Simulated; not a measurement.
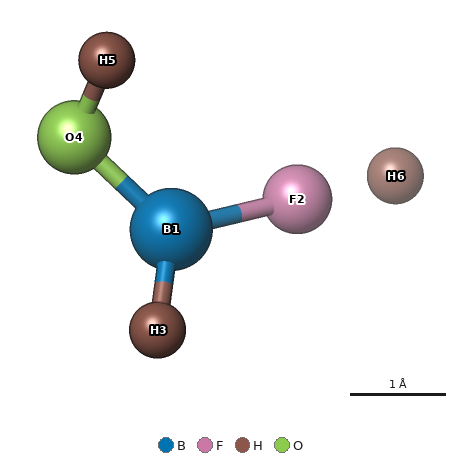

**Figure 1.** The structure as given in the input (ball-and-stick view, seen at a tilt; atoms are numbered from 1 in the order of the input).

**Run report: BH3OF, geometry relaxation (part 1 of 2)**

System: BH3OF, multiplicity 2.
Method: UKS B3LYP/6-31G*.

The input holds or restrains some coordinates. It belongs to a series of runs on one base structure; here: pulled along the bonds that form and break, towards end B. Figures and captions count atoms from 1; the log counts them from 0 in places.

Input
```yaml
crystal:
  periodic: [false, false, false]
  atoms:
    - { symbol: B, position_ang: [0.0, 0.0, 0.0] }
    - { symbol: F, position_ang: [0.0, 0.0, 1.57] }
    - { symbol: H, position_ang: [1.0305, 0.0, -0.595] }
    - { symbol: O, position_ang: [-1.2211, 0.0, -0.705] }
    - { symbol: H, position_ang: [-1.7308, -0.8467, -0.4965] }
    - { symbol: H, position_ang: [0.0, 0.0, 2.79] }
magnetization:
  spin_polarized: true
  initial_magnetization: 1
basis:
  gaussian: { orbitals: "6-31G*" }
hamiltonian:
  xc: b3lyp
relax:
  f_tol: 0.15
  max_steps: 25
  restrain:
    - { distance: [1, 5], at: 0.92, k: 30.0 }
    - { distance: [0, 1], at: 2.52, k: 30.0 }
output:
  orbitals: {}
```

Run on 1 thread of Arm Neoverse V2, 24 GiB of memory available, shared host.

Launched with:
```bash
dft run input.yaml --threads 1 --pin off --max-ram 2048MiB --backend cpu --events-out ev --progress --plain --runs-dir out
```

Output
```
The last accepted step is kept in [file] (removed where the run ends without a failure and the disk answers)
Engine: dft, aarch64-unknown-linux-gnu
Functional definition: B3LYP
  parameter a0 = 0.2
  parameter ax = 0.72
  parameter ac = 0.81
  exchange = (1 - a0 - ax)*slater_x + ax*b88_x + a0*exact_x
  correlation = (1 - ac)*vwn_rpa_c + ac*lyp_c
539 factors; integrals over basis functions are off by at most 5.9e-4 eV
mean field evaluation 1: about -5482.7009 eV, gradient 3.4e1 eV
mean field evaluation 2: about -5474.1641 eV, gradient 5.9e1 eV
mean field evaluation 4: about -5486.4309 eV, gradient 3.2e0 eV
mean field evaluation 8: about -5486.4701 eV, gradient 3.5e-2 eV
mean field evaluation 16: about -5486.4701 eV, gradient 4.1e-5 eV
mean field -5486.47009563 eV, -201.6240571516 hartree, gradient 4.1e-5 eV, S^2 0.752163; 2 other end points of the search recorded, 0 dependent functions left out
the calculation of the forces begins
reference -5486.47027359 eV, -201.6240636914 hartree; 13, 12 occupied and 38, 39 virtual orbitals, 539 factors
relax step   1: F+E_penalty+E_count = -5486.47009563 eV  Δ(F+E_penalty+E_count) = +0.000e0 eV  max|allowed force component| = 6.453e0 eV/Å  E_restraint = 14.88750000 eV  max|allowed force component, restraints' pulls added| = 3.105e1 eV/Å  Δτ_max = 0.0000 Å  (39 SCF iters, accepted)
  distance F 1 - H 5 = 1.2200 Å
  distance B 0 - F 1 = 1.5700 Å
these checks for a lower state are left out or cut short: starts, cluster_reference, orbital_swaps, neighbouring_geometries, increment
539 factors; integrals over basis functions are off by at most 5.5e-4 eV
mean field -5486.02236856 eV, -201.6076034851 hartree, gradient 1.2e-5 eV, S^2 0.757579; 0 other end points of the search recorded, 0 dependent functions left out
[... from here on the field's lines of each further geometry are left out, up to the last ...]
relax step   2: F+E_penalty+E_count = -5486.02236856 eV  Δ(F+E_penalty+E_count) = +4.477e-1 eV  max|allowed force component| = 1.355e0 eV/Å  E_restraint = 5.89599957 eV  max|allowed force component, restraints' pulls added| = 2.438e1 eV/Å  Δτ_max = 0.1953 Å  (39 SCF iters, accepted)
relax step   3: F+E_penalty+E_count = -5486.36900667 eV  Δ(F+E_penalty+E_count) = -3.466e-1 eV  max|allowed force component| = 2.226e0 eV/Å  E_restraint = 1.04761588 eV  max|allowed force component, restraints' pulls added| = 6.993e0 eV/Å  Δτ_max = 0.1948 Å  (39 SCF iters, accepted)
relax step   4: F+E_penalty+E_count = -5486.90510299 eV  Δ(F+E_penalty+E_count) = -5.361e-1 eV  max|allowed force component| = 2.232e0 eV/Å  E_restraint = 0.02350630 eV  max|allowed force component, restraints' pulls added| = 2.757e0 eV/Å  Δτ_max = 0.1941 Å  (35 SCF iters, accepted)
relax step   5: F+E_penalty+E_count = -5487.19941492 eV  Δ(F+E_penalty+E_count) = -2.943e-1 eV  max|allowed force component| = 8.901e-1 eV/Å  E_restraint = 0.00313929 eV  max|allowed force component, restraints' pulls added| = 8.762e-1 eV/Å  Δτ_max = 0.2000 Å  (33 SCF iters, accepted)
relax step   6: F+E_penalty+E_count = -5487.22091588 eV  Δ(F+E_penalty+E_count) = -2.150e-2 eV  max|allowed force component| = 8.137e-1 eV/Å  E_restraint = 0.01131676 eV  max|allowed force component, restraints' pulls added| = 8.093e-1 eV/Å  Δτ_max = 0.0486 Å  (30 SCF iters, accepted)
relax step   7: F+E_penalty+E_count = -5487.25856493 eV  Δ(F+E_penalty+E_count) = -3.765e-2 eV  max|allowed force component| = 2.998e-1 eV/Å  E_restraint = 0.00377892 eV  max|allowed force component, restraints' pulls added| = 3.712e-1 eV/Å  Δτ_max = 0.1066 Å  (30 SCF iters, accepted)
relax step   8: F+E_penalty+E_count = -5487.26478421 eV  Δ(F+E_penalty+E_count) = -6.219e-3 eV  max|allowed force component| = 2.367e-1 eV/Å  E_restraint = 0.00247273 eV  max|allowed force component, restraints' pulls added| = 2.367e-1 eV/Å  Δτ_max = 0.0299 Å  (30 SCF iters, accepted)
relax step   9: F+E_penalty+E_count = -5487.26879654 eV  Δ(F+E_penalty+E_count) = -4.012e-3 eV  max|allowed force component| = 7.532e-1 eV/Å  E_restraint = 0.00026074 eV  max|allowed force component, restraints' pulls added| = 8.146e-1 eV/Å  Δτ_max = 0.0550 Å  (30 SCF iters, accepted)
relax step  10: F+E_penalty+E_count = -5487.26889373 eV  Δ(F+E_penalty+E_count) = -9.720e-5 eV  max|allowed force component| = 7.753e-1 eV/Å  E_restraint = 0.00028753 eV  max|allowed force component, restraints' pulls added| = 8.483e-1 eV/Å  Δτ_max = 0.0031 Å  (24 SCF iters, accepted)
relax step  11: F+E_penalty+E_count = -5487.26941393 eV  Δ(F+E_penalty+E_count) = -5.202e-4 eV  max|allowed force component| = 8.165e-1 eV/Å  E_restraint = 0.00035509 eV  max|allowed force component, restraints' pulls added| = 9.100e-1 eV/Å  Δτ_max = 0.0085 Å  (25 SCF iters, accepted)
relax step  12: F+E_penalty+E_count = -5487.22819613 eV  Δ(F+E_penalty+E_count) = +4.122e-2 eV  max|allowed force component| = 1.861e0 eV/Å  E_restraint = 0.08573039 eV  max|allowed force component, restraints' pulls added| = 3.549e0 eV/Å  Δτ_max = 0.1974 Å  (30 SCF iters, rejected (line search))
relax step  13: F+E_penalty+E_count = -5487.29790278 eV  Δ(F+E_penalty+E_count) = -2.849e-2 eV  max|allowed force component| = 1.490e-1 eV/Å  E_restraint = 0.00303130 eV  max|allowed force component, restraints' pulls added| = 3.217e-1 eV/Å  Δτ_max = 0.0987 Å  (29 SCF iters, accepted)
relax step  14: F+E_penalty+E_count = -5487.31317410 eV  Δ(F+E_penalty+E_count) = -1.527e-2 eV  max|allowed force component| = 1.597e-1 eV/Å  E_restraint = 0.00281783 eV  max|allowed force component, restraints' pulls added| = 2.137e-1 eV/Å  Δτ_max = 0.1000 Å  (29 SCF iters, accepted)
relax step  15: F+E_penalty+E_count = -5487.31507776 eV  Δ(F+E_penalty+E_count) = -1.904e-3 eV  max|allowed force component| = 1.574e-1 eV/Å  E_restraint = 0.00284562 eV  max|allowed force component, restraints' pulls added| = 2.178e-1 eV/Å  Δτ_max = 0.0189 Å  (26 SCF iters, accepted)
relax step  16: F+E_penalty+E_count = -5487.28707954 eV  Δ(F+E_penalty+E_count) = +2.800e-2 eV  max|allowed force component| = 1.737e0 eV/Å  E_restraint = 0.05684234 eV  max|allowed force component, restraints' pulls added| = 3.275e0 eV/Å  Δτ_max = 0.1972 Å  (31 SCF iters, rejected (line search))
relax step  17: F+E_penalty+E_count = -5487.32894389 eV  Δ(F+E_penalty+E_count) = -1.387e-2 eV  max|allowed force component| = 1.444e-1 eV/Å  E_restraint = 0.00293235 eV  max|allowed force component, restraints' pulls added| = 1.974e-1 eV/Å  Δτ_max = 0.0986 Å  (29 SCF iters, accepted)
relax step  18: F+E_penalty+E_count = -5487.33947616 eV  Δ(F+E_penalty+E_count) = -1.053e-2 eV  max|allowed force component| = 2.694e-1 eV/Å  E_restraint = 0.00771527 eV  max|allowed force component, restraints' pulls added| = 8.564e-1 eV/Å  Δτ_max = 0.0977 Å  (29 SCF iters, accepted)
relax step  19: F+E_penalty+E_count = -5487.35108750 eV  Δ(F+E_penalty+E_count) = -1.161e-2 eV  max|allowed force component| = 4.053e-1 eV/Å  E_restraint = 0.00909037 eV  max|allowed force component, restraints' pulls added| = 1.081e0 eV/Å  Δτ_max = 0.1458 Å  (28 SCF iters, accepted)
relax step  20: F+E_penalty+E_count = -5487.30946211 eV  Δ(F+E_penalty+E_count) = +4.163e-2 eV  max|allowed force component| = 8.411e-1 eV/Å  E_restraint = 0.00165404 eV  max|allowed force component, restraints' pulls added| = 8.411e-1 eV/Å  Δτ_max = 0.1081 Å  (29 SCF iters, rejected (line search))
the calculation of the forces begins
reference -5487.35686435 eV, -201.6566453007 hartree; 13, 12 occupied and 38, 39 virtual orbitals, 539 factors
relax step  21: F+E_penalty+E_count = -5487.35669610 eV  Δ(F+E_penalty+E_count) = -5.609e-3 eV  max|allowed force component| = 2.390e-1 eV/Å  E_restraint = 0.00207943 eV  max|allowed force component, restraints' pulls added| = 9.640e-2 eV/Å  Δτ_max = 0.0541 Å  (29 SCF iters, accepted)
  distance F 1 - H 5 = 0.9317 Å
  distance B 0 - F 1 = 2.5210 Å
```

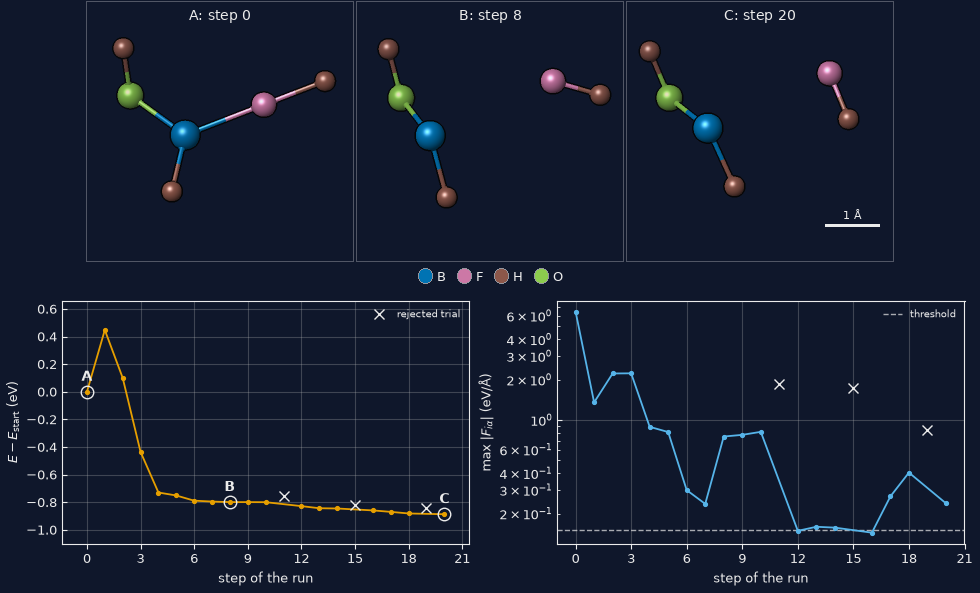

**Figure 2.** Frames of the restrained relaxation (ball-and-stick view, seen at a tilt) above the curves, on which the letters mark them (the first geometry is step 0 here and step 1 in the log).

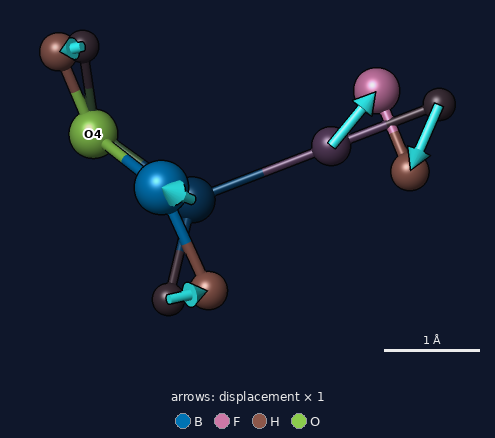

**Figure 3.** Start (faint) and end (solid) with the displacements as teal arrows, at true length (ball-and-stick view, seen at a tilt). The two geometries are laid on each other by the best rigid fit. Over 20 geometry steps the energy falls by 0.887 eV. Largest force component: 6.5 eV/Å at the start, 0.24 eV/Å at the end. The line search rejected the trial steps at points 11, 15, 19 (counted from 0) and went back. The atom that moves furthest after the best rigid fit is H6 (0.77 Å). Largest moves by element: H 0.77 Å, F 0.76 Å, B 0.54 Å, O 0.07 Å. Among the contacts that change: B1–F2 1.570 → 2.521 Å, F2–H6 1.220 → 0.932 Å, B1–O4 1.410 → 1.345 Å, O4–H5 1.010 → 0.969 Å. New bonds form: F2–H6 (1.22 → 0.93 Å). Bonds break: B1–F2 (1.57 → 2.52 Å). Among the angles that change: B1–O4–H5 109.5° → 113.2°. (Atoms are counted from 1 in the order of the input.)

```
539 factors; integrals over basis functions are off by at most 3.8e-4 eV
mean field -5487.35669610 eV, -201.6566391176 hartree, gradient 1.4e-5 eV, S^2 0.751174; 1 other end points of the search recorded, 0 dependent functions left out
the calculation of the forces begins
reference -5487.35686435 eV, -201.6566453007 hartree; 13, 12 occupied and 38, 39 virtual orbitals, 539 factors
Total energy: -5487.35686435 eV, -201.6566453007 hartree
Atom 0 at     0.014856    -0.453663    -0.251749 Å, force     0.008560     0.000566    -0.045231 eV/Å
Atom 1 at    -0.358400    -0.171046     2.225377 Å, force    -0.231697    -0.088595     0.058038 eV/Å
Atom 2 at     0.927500     0.330520    -0.166096 Å, force    -0.011244    -0.006743     0.026144 eV/Å
Atom 3 at    -1.165872    -0.024585    -0.730873 Å, force    -0.004715     0.004636    -0.017825 eV/Å
Atom 4 at    -1.838017    -0.721203    -0.771113 Å, force     0.000138    -0.005647    -0.005979 eV/Å
Atom 5 at     0.498533     0.193277     2.257954 Å, force     0.238958     0.095782    -0.015148 eV/Å
Dipole moment:     0.040099    -0.045737     0.107143 e Å
```

Trajectory as extended XYZ (Å, eV, eV/Å), 21 frames, from step=1 to step=21
```
6
Properties=species:S:1:pos:R:3:forces:R:3 step=1 energy=-5486.47010
B     0.0000    0.0000    0.0000   -2.0013  -0.0726   0.8184
F     0.0000    0.0000    1.5700   -0.0100  -0.2289  -6.4531
H     1.0305    0.0000   -0.5950    0.1331   0.3369   0.3474
O    -1.2211    0.0000   -0.7050    1.4267  -1.7840   1.4694
H    -1.7308   -0.8467   -0.4965    0.4558   1.6822  -0.0562
H     0.0000    0.0000    2.7900   -0.0043   0.0663   3.8741
6
Properties=species:S:1:pos:R:3:forces:R:3 step=2 energy=-5486.02237
B     0.0003   -0.0193   -0.1636   -1.1481  -1.1407   0.0341
F    -0.0059   -0.0193    1.7643   -0.0147  -0.1538   0.4352
H     1.0649    0.0430   -0.6720    0.1845   0.7777  -0.2296
O    -1.2087   -0.0507   -0.8002    0.5283  -0.9939   0.4268
H    -1.7672   -0.8028   -0.4551    0.4590   1.3548  -0.0793
H    -0.0048    0.0024    2.8902   -0.0090   0.1558  -0.5871
6
Properties=species:S:1:pos:R:3:forces:R:3 step=3 energy=-5486.36901
B    -0.0038   -0.0472   -0.2966    0.3390  -2.2263   0.9329
F    -0.0076   -0.0224    1.9590   -0.0368   0.0020  -1.1108
H     1.0788    0.0629   -0.6964    0.5992   1.2437  -0.8842
O    -1.2158   -0.0596   -0.8263   -1.2911  -0.1914  -1.1121
H    -1.7679   -0.7855   -0.4491    0.3784   1.0065   0.0295
H    -0.0052    0.0052    2.8728    0.0114   0.1654   2.1447
```

Cost: the B3LYP/6-31G* relaxation behind this (6 atoms in its input) took 38 s of wall time on one thread of Arm Neoverse V2. The machine was shared, and the program was a development build.
